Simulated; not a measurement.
**A two-dimensional sheet of Nb₂N of the M2X type: a line through an energy map**

How does the energy of a two-dimensional sheet of Nb₂N of the M2X type (3 atoms in the cell) vary with lattice constant a of the sheet (both vectors scaled alike), at thickness: height of Nb1 above Nb2, all heights scaled alike = 2.264 Å?

Method: DFT PBE+D3(BJ), scalar-relativistic, plane waves, PAW.

17 further runs of the same task are left out: 17 set aside as unsound or not needed.

## 1. The starting structure

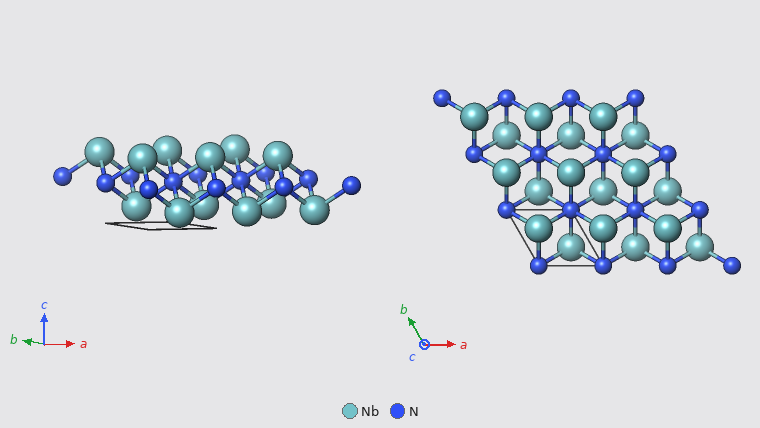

Start, viewed from the side (left, normal up) and from above (right); niobium teal, nitrogen blue; 3×3 surface cells (two deep in side views), with atoms on the cell's edges repeated; the outline under the slab is one cell, and the vacuum is left out.

Structure file:

```cif
data_structure
_symmetry_space_group_name_H-M 'P 1'
_symmetry_Int_Tables_number 1
_cell_length_a 2.9280
_cell_length_b 2.9280
_cell_length_c 30.0000
_cell_angle_alpha 90.000
_cell_angle_beta 90.000
_cell_angle_gamma 120.000
_cell_volume 222.74
loop_
_atom_site_label
_atom_site_type_symbol
_atom_site_fract_x
_atom_site_fract_y
_atom_site_fract_z
_atom_site_occupancy
Nb1 Nb 0.33333 0.66667 0.53773 1
Nb2 Nb 0.66667 0.33333 0.46227 1
N1 N 0.00000 0.00000 0.50000 1
```

This is the geometry of the first run shown, built on a cell relaxed beforehand with the same method.

## 2. Plan of the line

Atoms count from 1 in the order of the input.

The lattice constant and the thickness of a sheet are varied, nothing relaxed.

The axes are (1) lattice constant a of the sheet (both vectors scaled alike): 7 values from 2.928 to 3.302 Å; (2) thickness: height of Nb1 above Nb2, all heights scaled alike: 7 values from 2.088 to 2.441 Å.

Nothing else is relaxed. Points are written as (first, second).

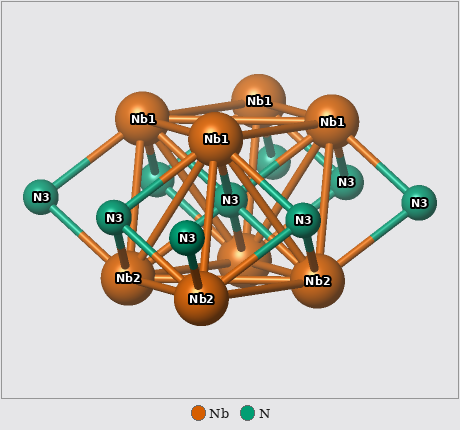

The geometry at (2.928 Å, 2.264 Å).

## 3. The run at (2.928 Å, 2.264 Å)

The sheet is isolated along c: the input cuts the Coulomb interaction between periodic copies.

input.yaml reads:

```yaml
crystal:
  lattice:
    - [2.928, 0.0, 0.0]
    - [-1.464, 2.5357223823, 0.0]
    - [0.0, 0.0, 30.0]
  atoms:
    - { symbol: Nb, position: [0.3333333333, 0.6666666667, 0.5377333333] }
    - { symbol: Nb, position: [0.6666666667, 0.3333333333, 0.4622666667] }
    - { symbol: "N", position: [0.0, 0.0, 0.5] }
  periodic: [true, true, false]
basis:
  ecutwfc: 420
kpoints:
  mp_grid: { grid: [15, 15, 1] }
hamiltonian:
  xc: pbe
  pseudopotentials: { kind: paw, paw: { folder: soft_1 } }
  dispersion: d3bj
scf:
  occupations: { method: gaussian, width: 0.1 }
output:
  forces: true
  stress: true
  eigenvalues: true
```

Launch:

```sh
$ dft run input.yaml --threads 1 --pin off --max-ram 3072MiB --backend cpu --events-out ev --progress --plain --runs-dir out
```

Standard output, shortened:

```text
Warning: RAYON_NUM_THREADS=1 ignored (pool sized by the plan → 1); use --threads N
[...]
Pseudopotentials: kind: paw
Pseudopotential: Nb, paw, valence charge 13, recommended cutoff 420 eV (normal), <dir>
Pseudopotential: N, paw, valence charge 5, recommended cutoff 420 eV (normal), <dir>
Functional definition: PBE
[...]
Crystal: 3 atoms, lattice volume = 222.738 Å³
Basis set: ecut = 420 eV, 4313 PW (Γ), exchange–correlation on 40×40×432 points (8 copies of the dense FFT grid, shifted against one another)
Bands: 20, of which v1, the nominal top of the filled ones, is band 16 counted from 1 (15 counted from 0)
Symmetry: 12 space group operations
Space group: P-3m1 (ITA 164), of the structure as read, at distance tolerance 6.1e-5 Å
k-points: 27 of 225
[...]
SCF iter   1: F=—  HF=-9493.259971 eV  |F-HF|=—  |Δ(HF+E_count)|=         —  Δρ=7.33e-2  dr2=2.19e1  ethr=3.10e-3  ⟨swp⟩=12.6  Hψ=4614  notcnv=0
[...]
SCF iter   9: F=-9488.584868 eV  HF=-9488.584868 eV  |F-HF|=1.17e-7  |Δ(HF+E_count)|=   1.06e-6  Δρ=2.88e-6  dr2=2.43e-8  ethr=3.23e-10  ⟨swp⟩=16.6  Hψ=4601  notcnv=0
[...]
SCF converged after 9 iterations
Free energy (F): -9488.584868 eV
[...]
E sigma→0 (E₀):  -9488.576664 eV
Entropy (-TS):   -0.016408 eV (-5.469 meV/atom)
Fermi energy:    -4.744417 eV
[...]
--- Forces (eV/Å), atoms counted from 1 ---
  atom   1  Nb     0.00000000     0.00000000     2.58537198
  atom   2  Nb    -0.00000000    -0.00000000    -2.58537198
  atom   3  N     -0.00000000     0.00000000     0.00000000
[...]
--- 2D stress c σ (N/m, compression-positive) ---
       25.745928       0.000000       0.000000
        0.000000      25.745928       0.000000
        0.000000       0.000000       0.000000
  P = ½ c Tr σ = 25.7459 N/m
--- Band table (eV; the first three rows and the last of 27) ---
  k-point 0: bands = ["-60.2056", "-59.9782", "-37.1845", "-35.8768", "-35.6779", "-35.6779", "-35.5605", "-35.5605", "-21.5955", "-13.3282", "-11.8031", "-11.8031", "-6.7025", "-5.8399", "-5.6516", "-5.6516", "-5.5411", "-3.4970", "-3.4970", "-3.2635"]
[...]
```

It took 6.8 s on 1 thread of Arm Neoverse V2, shared host; peak memory 0.44 GiB.

From the log: work function 4.74 eV.

## 4. Point (2.990 Å, 2.264 Å)

Edit input.yaml of step 3 so:

```diff
@@ -2,4 +2,4 @@
   lattice:
-    - [2.928, 0.0, 0.0]
-    - [-1.464, 2.5357223823, 0.0]
+    - [2.99, 0.0, 0.0]
+    - [-1.495, 2.5894159573, 0.0]
     - [0.0, 0.0, 30.0]
```

Launch:

```sh
$ dft run input.yaml --threads 1 --pin off --max-ram 3072MiB --backend cpu --events-out ev --progress --plain --runs-dir out
```

Standard output, shortened:

```text
[...]
SCF converged after 9 iterations
Free energy (F): -9488.994327 eV
[...]
E sigma→0 (E₀):  -9488.988178 eV
Entropy (-TS):   -0.012299 eV (-4.100 meV/atom)
Fermi energy:    -4.721097 eV
[...]
--- Forces (eV/Å), atoms counted from 1 ---
  atom   1  Nb     0.00000000     0.00000000     1.51035896
  atom   2  Nb     0.00000000    -0.00000000    -1.51035896
  atom   3  N     -0.00000000     0.00000000     0.00000000
[...]
--- 2D stress c σ (N/m, compression-positive) ---
       15.803417       0.000000       0.000000
        0.000000      15.803417       0.000000
        0.000000       0.000000       0.000000
  P = ½ c Tr σ = 15.8034 N/m
--- Band table (eV; the first three rows and the last of 27) ---
  k-point 0: bands = ["-60.1989", "-59.9970", "-37.0615", "-35.9020", "-35.7699", "-35.7699", "-35.6521", "-35.6521", "-21.4449", "-13.0113", "-11.5673", "-11.5673", "-6.5295", "-5.6833", "-5.6066", "-5.6066", "-5.4524", "-3.5565", "-3.5565", "-3.2224"]
[...]
```

Wall time 6.9 s (1 thread of Arm Neoverse V2, shared host); peak memory 0.44 GiB.

Read from this run: work function 4.72 eV.

## 5. The run at (3.053 Å, 2.264 Å)

Edit input.yaml of step 4 so:

```diff
@@ -2,4 +2,4 @@
   lattice:
-    - [2.99, 0.0, 0.0]
-    - [-1.495, 2.5894159573, 0.0]
+    - [3.053, 0.0, 0.0]
+    - [-1.5265, 2.6439755578, 0.0]
     - [0.0, 0.0, 30.0]
```

Launch:

```sh
$ dft run input.yaml --threads 1 --pin off --max-ram 3072MiB --backend cpu --events-out ev --progress --plain --runs-dir out
```

Standard output, shortened:

```text
[...]
SCF converged after 9 iterations
Free energy (F): -9489.227448 eV
[...]
E sigma→0 (E₀):  -9489.222857 eV
Entropy (-TS):   -0.009182 eV (-3.061 meV/atom)
Fermi energy:    -4.688535 eV
[...]
--- Forces (eV/Å), atoms counted from 1 ---
  atom   1  Nb     0.00000000     0.00000000     0.67293104
  atom   2  Nb    -0.00000000    -0.00000000    -0.67293104
  atom   3  N      0.00000000    -0.00000000     0.00000000
[...]
--- 2D stress c σ (N/m, compression-positive) ---
        7.128995      -0.000000       0.000000
        0.000000       7.128995       0.000000
        0.000000       0.000000       0.000000
  P = ½ c Tr σ = 7.1290 N/m
--- Band table (eV; the first three rows and the last of 27) ---
  k-point 0: bands = ["-60.1941", "-60.0148", "-36.9504", "-35.9239", "-35.8450", "-35.8450", "-35.7276", "-35.7276", "-21.2636", "-12.6788", "-11.3224", "-11.3224", "-6.3873", "-5.5605", "-5.5605", "-5.4951", "-5.3549", "-3.5950", "-3.5950", "-3.1847"]
[...]
```

Run time: 7.2 s. Hardware: 1 thread of Arm Neoverse V2, shared host; peak memory 0.47 GiB.

From the log: work function 4.69 eV.

## 6. Grid point (3.115 Å, 2.264 Å)

Edit input.yaml of step 5 so:

```diff
@@ -2,4 +2,4 @@
   lattice:
-    - [3.053, 0.0, 0.0]
-    - [-1.5265, 2.6439755578, 0.0]
+    - [3.115, 0.0, 0.0]
+    - [-1.5575, 2.6976691328, 0.0]
     - [0.0, 0.0, 30.0]
```

Launch:

```sh
$ dft run input.yaml --threads 1 --pin off --max-ram 3072MiB --backend cpu --events-out ev --progress --plain --runs-dir out
```

Standard output, shortened:

```text
Warning: RAYON_NUM_THREADS=1 ignored (pool sized by the plan → 1); use --threads N
[...]
[... 4 set-up lines as earlier in the session ...]
[...]
Crystal: 3 atoms, lattice volume = 252.097 Å³
Basis set: ecut = 420 eV, 4901 PW (Γ), exchange–correlation on 48×48×432 points (8 copies of the dense FFT grid, shifted against one another)
Bands: 20, of which v1, the nominal top of the filled ones, is band 16 counted from 1 (15 counted from 0)
[... 1 set-up line as earlier in the session ...]
Space group: P-3m1 (ITA 164), of the structure as read, at distance tolerance 6.3e-5 Å
k-points: 27 of 225
[...]
SCF iter   1: F=—  HF=-9493.796047 eV  |F-HF|=—  |Δ(HF+E_count)|=         —  Δρ=6.67e-2  dr2=2.01e1  ethr=3.10e-3  ⟨swp⟩=11.8  Hψ=4324  notcnv=0
[...]
SCF iter   9: F=-9489.298578 eV  HF=-9489.298578 eV  |F-HF|=1.26e-8  |Δ(HF+E_count)|=   2.80e-7  Δρ=2.95e-6  dr2=3.30e-8  ethr=3.23e-10  ⟨swp⟩=14.8  Hψ=4017  notcnv=0
[...]
SCF converged after 9 iterations
Free energy (F): -9489.298578 eV
[...]
E sigma→0 (E₀):  -9489.294837 eV
Entropy (-TS):   -0.007481 eV (-2.494 meV/atom)
Fermi energy:    -4.653424 eV
[...]
--- Forces (eV/Å), atoms counted from 1 ---
  atom   1  Nb    -0.00000000    -0.00000000     0.00401682
  atom   2  Nb     0.00000000     0.00000000    -0.00401682
  atom   3  N     -0.00000000     0.00000000     0.00000000
[...]
--- 2D stress c σ (N/m, compression-positive) ---
        0.003945       0.000000       0.000000
        0.000000       0.003945       0.000000
        0.000000       0.000000       0.000000
  P = ½ c Tr σ = 0.0039 N/m
--- Band table (eV; the first three rows and the last of 27) ---
  k-point 0: bands = ["-60.2050", "-60.0454", "-36.8673", "-35.9564", "-35.9188", "-35.9188", "-35.8024", "-35.8024", "-21.0757", "-12.3603", "-11.0907", "-11.0907", "-6.2852", "-5.5298", "-5.5298", "-5.3085", "-5.2671", "-3.6299", "-3.6299", "-3.1650"]
[...]
```

Run time: 7.2 s. Hardware: 1 thread of Arm Neoverse V2, shared host; peak memory 0.48 GiB.

Read from this run: work function 4.65 eV.

(Part 1 of 2 ends here.)
